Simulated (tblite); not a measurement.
# Geometry relaxation of C9H12Si3 (part 1 of 2)

C9H12Si3, computed with GFN2-xTB geometry optimisation, gas phase (tblite 0.8.0).

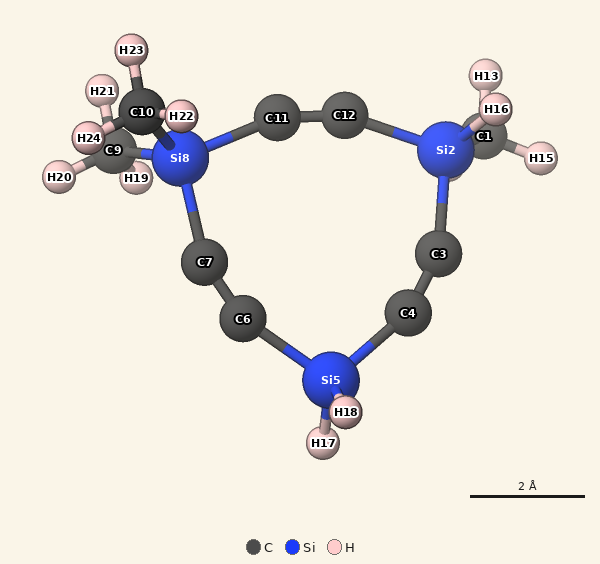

The structure as given in the input (ball-and-stick view, seen at an oblique angle; atoms are numbered from 1 in the order of the input). Bond lengths as drawn: C–C 1.20 to 1.22 Å, C–H 1.09 to 1.11 Å, C–Si 1.86 to 1.92 Å and H–Si 1.48 to 1.51 Å.

Input file
```
{"job": {"xc": "GFN2-xTB", "basis": "xTB", "kind": "relax"}, "charge": 0, "multiplicity": 1}
C      1.589200    -3.593100     1.374600
Si     0.210700    -2.405000     1.778400
C     -1.313200    -2.703400     0.712900
C     -2.195800    -2.449500    -0.090100
Si    -3.224700    -1.459400    -1.313700
C     -2.344100     0.218400    -1.366600
C     -1.527600     1.069400    -1.102300
Si    -0.009100     1.886200    -0.260000
C      1.268800     2.352600    -1.530500
C     -0.536900     3.348800     0.761100
C      0.623200     0.467600     0.850200
C      0.678500    -0.617000     1.371800
H      2.469900    -3.379600     1.980400
H      1.862900    -3.523200     0.316400
H      1.278100    -4.614800     1.578400
H     -0.147600    -2.517500     3.237400
H     -3.204000    -2.096100    -2.657900
H     -4.625300    -1.311900    -0.848600
H      1.564800     1.493200    -2.123400
H      0.879200     3.119000    -2.207800
H      2.155600     2.767900    -1.046000
H     -1.285200     3.069700     1.501600
H      0.329200     3.785100     1.300800
H     -0.968500     4.126400     0.124000
```

The first line tells a small driver script what to run in tblite; the rest is the geometry in Å.

Run as:
```bash
OMP_NUM_THREADS=1 python <driver script> task.json out
```

Output
```
step      E/eV     max force
  0    -825.14571    1.834
  1    -825.18176    3.118
  2    -825.30214    0.569
  3    -825.33932    0.664
  4    -825.41354    0.991
  5    -825.43839    1.005
  6    -825.46214    0.596
  7    -825.47874    0.295
  8    -825.48843    0.511
  9    -825.49146    0.531
 10    -825.49578    0.131
 11    -825.49732    0.058
 12    -825.49803    0.064
 13    -825.49880    0.058
 14    -825.49982    0.073
 15    -825.50065    0.060
 16    -825.50105    0.034
 17    -825.50105    0.034
 18    -825.50114    0.039
 19    -825.50137    0.033
 20    -825.50144    0.029
 21    -825.50152    0.015
 22    -825.50156    0.019
 23    -825.50159    0.049
 24    -825.50164    0.030
 25    -825.50170    0.025
 26    -825.50176    0.018
 27    -825.50177    0.012
 28    -825.50180    0.031
 29    -825.50182    0.020
 30    -825.50185    0.016
 31    -825.50188    0.015
 32    -825.50190    0.013
 33    -825.50193    0.010
 34    -825.50195    0.009
 35    -825.50198    0.011
 36    -825.50200    0.012
 37    -825.50203    0.013
 38    -825.50206    0.014
 39    -825.50209    0.011
 40    -825.50210    0.009
 41    -825.50213    0.011
 42    -825.50216    0.016
 43    -825.50219    0.017
 44    -825.50222    0.011
 45    -825.50224    0.010
 46    -825.50226    0.009
 47    -825.50228    0.013
 48    -825.50229    0.012
 49    -825.50231    0.008
 50    -825.50232    0.008
 51    -825.50233    0.010
 52    -825.50234    0.014
 53    -825.50236    0.012
 54    -825.50237    0.006
 55    -825.50238    0.006
 56    -825.50238    0.008
 57    -825.50239    0.009
 58    -825.50240    0.007
 59    -825.50240    0.006
 60    -825.50241    0.007
 61    -825.50242    0.010
 62    -825.50243    0.010
 63    -825.50244    0.007
 64    -825.50245    0.007
 65    -825.50246    0.008
 66    -825.50247    0.013
 67    -825.50248    0.013
 68    -825.50249    0.009
 69    -825.50250    0.007
 70    -825.50251    0.006
 71    -825.50252    0.006
 72    -825.50252    0.006
 73    -825.50253    0.006
 74    -825.50253    0.005
 75    -825.50254    0.007
 76    -825.50254    0.006
 77    -825.50255    0.005
 78    -825.50255    0.005
 79    -825.50255    0.005
 80    -825.50256    0.008
 81    -825.50256    0.008
 82    -825.50257    0.004
 83    -825.50257    0.003
```

Trajectory as extended XYZ (Å, eV, eV/Å), 12 frames, from step=0 to step=83
```
24
Properties=species:S:1:pos:R:3:forces:R:3 step=0 energy=-825.14571
C     1.5892   -3.5931    1.3746    0.4610  -0.3020  -0.3480
Si    0.2107   -2.4050    1.7784   -0.7640   0.7480   0.5610
C    -1.3132   -2.7034    0.7129    0.1960   0.5240  -0.0960
C    -2.1958   -2.4495   -0.0901    0.1650   0.5370  -0.0770
Si   -3.2247   -1.4594   -1.3137    0.0820   0.1880  -0.1290
C    -2.3441    0.2184   -1.3666   -0.5800  -1.3560   0.1580
C    -1.5276    1.0694   -1.1023    1.2740   0.5840   0.7560
Si   -0.0091    1.8862   -0.2600   -0.7440  -1.6710   0.1320
C     1.2688    2.3526   -1.5305    0.5030   0.4500  -0.5070
C    -0.5369    3.3488    0.7611    0.1100   0.9140   0.6520
C     0.6232    0.4676    0.8502   -0.5830   1.3770  -1.0460
C     0.6785   -0.6170    1.3718   -0.4080  -1.5890   0.3380
H     2.4699   -3.3796    1.9804   -0.0440  -0.0850  -0.1530
H     1.8629   -3.5232    0.3164    0.0540  -0.0950   0.2840
H     1.2781   -4.6148    1.5784    0.1070  -0.0090  -0.0470
H    -0.1476   -2.5175    3.2374    0.0640   0.0720  -0.4800
H    -3.2040   -2.0961   -2.6579    0.0640   0.1290   0.2850
H    -4.6253   -1.3119   -0.8486    0.2800   0.0020  -0.0090
H     1.5648    1.4932   -2.1234    0.0790   0.0660  -0.0330
H     0.8792    3.1190   -2.2078    0.1440  -0.1860   0.0720
H     2.1556    2.7679   -1.0460   -0.0700  -0.1090  -0.1760
H    -1.2852    3.0697    1.5016    0.0960   0.0840  -0.0570
H     0.3292    3.7851    1.3008   -0.5930  -0.1850  -0.3070
H    -0.9685    4.1264    0.1240    0.1070  -0.0850   0.2280
24
Properties=species:S:1:pos:R:3:forces:R:3 step=7 energy=-825.47874
C     1.5856   -3.5934    1.3698    0.1370  -0.1290  -0.0250
Si    0.1870   -2.3970    1.8040    0.0670  -0.1330   0.1240
C    -1.2839   -2.5843    0.6941    0.2200  -0.0140   0.1960
C    -2.1571   -2.3341   -0.1053   -0.1510   0.0490  -0.1370
Si   -3.2313   -1.4607   -1.3266   -0.1070  -0.1050  -0.0540
C    -2.2983    0.1268   -1.2879    0.1340   0.1660   0.0300
C    -1.4841    0.9881   -1.0278   -0.0020  -0.0720   0.0300
Si   -0.0308    1.8515   -0.2621    0.0800   0.1340   0.0030
C     1.2748    2.3529   -1.5418    0.1060   0.0330  -0.1060
C    -0.5468    3.3534    0.7723   -0.0290   0.1550   0.0860
C     0.5345    0.4367    0.7973   -0.0510  -0.1460   0.0320
C     0.5837   -0.6577    1.3211   -0.0310   0.1980  -0.1010
H     2.4733   -3.3908    1.9597    0.0450   0.0390   0.0730
H     1.8770   -3.5336    0.3270   -0.0500   0.0490  -0.0960
H     1.2955   -4.6199    1.5680   -0.0350  -0.0750   0.0110
H    -0.1618   -2.5040    3.2236   -0.0560  -0.0070   0.0960
H    -3.1874   -2.0861   -2.6392    0.0110  -0.1120  -0.2290
H    -4.5928   -1.3061   -0.8395   -0.2410   0.0260   0.0910
H     1.5896    1.5064   -2.1425   -0.0160  -0.0540  -0.0200
H     0.8928    3.1116   -2.2179   -0.0200   0.0250  -0.0300
H     2.1615    2.7588   -1.0645    0.0210   0.0180   0.0370
H    -1.2894    3.0920    1.5189   -0.0320  -0.0340  -0.0080
H     0.3004    3.7871    1.2939    0.0720  -0.0250   0.0390
H    -0.9640    4.1363    0.1470   -0.0710   0.0140  -0.0410
24
Properties=species:S:1:pos:R:3:forces:R:3 step=15 energy=-825.50065
C     1.5970   -3.6068    1.3733    0.0010  -0.0080   0.0010
Si    0.1954   -2.4063    1.8232   -0.0280  -0.0490  -0.0200
C    -1.2758   -2.5637    0.6975    0.0170   0.0010   0.0230
C    -2.1521   -2.3193   -0.1057   -0.0210   0.0110  -0.0180
Si   -3.2476   -1.4677   -1.3383    0.0210  -0.0420   0.0330
C    -2.2898    0.1170   -1.2788   -0.0010   0.0110  -0.0080
C    -1.4718    0.9721   -1.0108    0.0130   0.0170   0.0020
Si   -0.0226    1.8689   -0.2629    0.0080   0.0200  -0.0160
C     1.2864    2.3602   -1.5529    0.0000   0.0010  -0.0070
C    -0.5471    3.3716    0.7781   -0.0120  -0.0030   0.0050
C     0.5126    0.4299    0.7869    0.0030  -0.0060   0.0110
C     0.5665   -0.6616    1.3142    0.0040   0.0320   0.0030
H     2.4880   -3.4004    1.9612   -0.0060  -0.0090  -0.0140
H     1.8664   -3.5280    0.3232   -0.0110   0.0160   0.0170
H     1.3083   -4.6376    1.5628    0.0000   0.0110   0.0040
H    -0.1735   -2.5087    3.2440    0.0050  -0.0090  -0.0110
H    -3.1922   -2.0996   -2.6634   -0.0240   0.0120   0.0320
H    -4.6185   -1.3070   -0.8354    0.0250  -0.0140  -0.0340
H     1.5891    1.5029   -2.1470    0.0000   0.0080   0.0100
H     0.9031    3.1164   -2.2330    0.0160  -0.0060   0.0030
H     2.1746    2.7641   -1.0733   -0.0080  -0.0070  -0.0250
H    -1.2922    3.0912    1.5163    0.0030  -0.0090   0.0080
H     0.3021    3.7960    1.3077   -0.0310   0.0140  -0.0160
H    -0.9785    4.1502    0.1543    0.0250   0.0080   0.0170
24
Properties=species:S:1:pos:R:3:forces:R:3 step=22 energy=-825.50156
C     1.5965   -3.6080    1.3736   -0.0010   0.0040   0.0000
Si    0.1952   -2.4082    1.8223   -0.0050   0.0000   0.0110
C    -1.2760   -2.5645    0.6998    0.0060  -0.0080   0.0080
C    -2.1519   -2.3209   -0.1039   -0.0070   0.0010  -0.0030
Si   -3.2439   -1.4683   -1.3354    0.0000  -0.0060   0.0000
C    -2.2887    0.1186   -1.2796    0.0140   0.0120   0.0030
C    -1.4705    0.9737   -1.0113    0.0010   0.0010  -0.0020
Si   -0.0212    1.8710   -0.2634    0.0020   0.0030   0.0000
C     1.2871    2.3606   -1.5547    0.0010  -0.0020   0.0020
C    -0.5492    3.3719    0.7790    0.0040   0.0030  -0.0010
C     0.5122    0.4305    0.7879   -0.0020   0.0020   0.0020
C     0.5654   -0.6606    1.3165   -0.0010   0.0130  -0.0020
H     2.4883   -3.4018    1.9597    0.0010  -0.0030  -0.0020
H     1.8637   -3.5245    0.3239   -0.0020  -0.0050  -0.0030
H     1.3082   -4.6386    1.5633    0.0010   0.0040  -0.0070
H    -0.1731   -2.5121    3.2424    0.0000  -0.0080   0.0040
H    -3.1975   -2.0993   -2.6593   -0.0020  -0.0050  -0.0010
H    -4.6165   -1.3107   -0.8420   -0.0050  -0.0030  -0.0030
H     1.5891    1.5021   -2.1467   -0.0030   0.0000  -0.0030
H     0.9058    3.1170   -2.2353    0.0030  -0.0050  -0.0060
H     2.1761    2.7639   -1.0775    0.0070   0.0000  -0.0060
H    -1.2927    3.0888    1.5178    0.0000   0.0040  -0.0070
H     0.2982    3.7997    1.3074    0.0020   0.0010   0.0130
H    -0.9766    4.1535    0.1569   -0.0140  -0.0030   0.0040
24
Properties=species:S:1:pos:R:3:forces:R:3 step=30 energy=-825.50185
C     1.5957   -3.6065    1.3720   -0.0020   0.0010  -0.0010
Si    0.1946   -2.4072    1.8247    0.0010   0.0020   0.0070
C    -1.2768   -2.5670    0.7028    0.0100   0.0020   0.0110
C    -2.1518   -2.3212   -0.1013   -0.0100   0.0020  -0.0080
Si   -3.2413   -1.4679   -1.3344    0.0000  -0.0020  -0.0030
C    -2.2841    0.1186   -1.2783   -0.0030  -0.0040  -0.0020
C    -1.4676    0.9761   -1.0125    0.0130   0.0050   0.0070
Si   -0.0186    1.8746   -0.2633   -0.0030  -0.0090   0.0020
C     1.2895    2.3603   -1.5570   -0.0050  -0.0030   0.0040
C    -0.5498    3.3739    0.7806   -0.0010  -0.0050  -0.0030
C     0.5108    0.4328    0.7896   -0.0030   0.0130  -0.0060
C     0.5622   -0.6580    1.3188   -0.0030  -0.0110   0.0070
H     2.4889   -3.4030    1.9570   -0.0020   0.0000  -0.0040
H     1.8613   -3.5238    0.3218   -0.0020   0.0040  -0.0010
H     1.3061   -4.6369    1.5606    0.0000   0.0020  -0.0020
H    -0.1726   -2.5184    3.2451    0.0040   0.0010  -0.0060
H    -3.1991   -2.1016   -2.6572    0.0090  -0.0020  -0.0040
H    -4.6163   -1.3131   -0.8463   -0.0020   0.0060   0.0060
H     1.5880    1.4997   -2.1478    0.0000   0.0000   0.0010
H     0.9080    3.1151   -2.2393    0.0030  -0.0020  -0.0020
H     2.1807    2.7631   -1.0832    0.0010  -0.0020  -0.0050
H    -1.2941    3.0871    1.5171    0.0000  -0.0020   0.0000
H     0.2952    3.8026    1.3125   -0.0040   0.0020   0.0000
H    -0.9808    4.1545    0.1597    0.0010   0.0020   0.0030
```

Time and hardware: the GFN2-xTB geometry optimisation behind this (24 atoms in its input) took 1.2 s of wall time on one thread of Intel Xeon 6975P-C. The host was shared with other jobs.
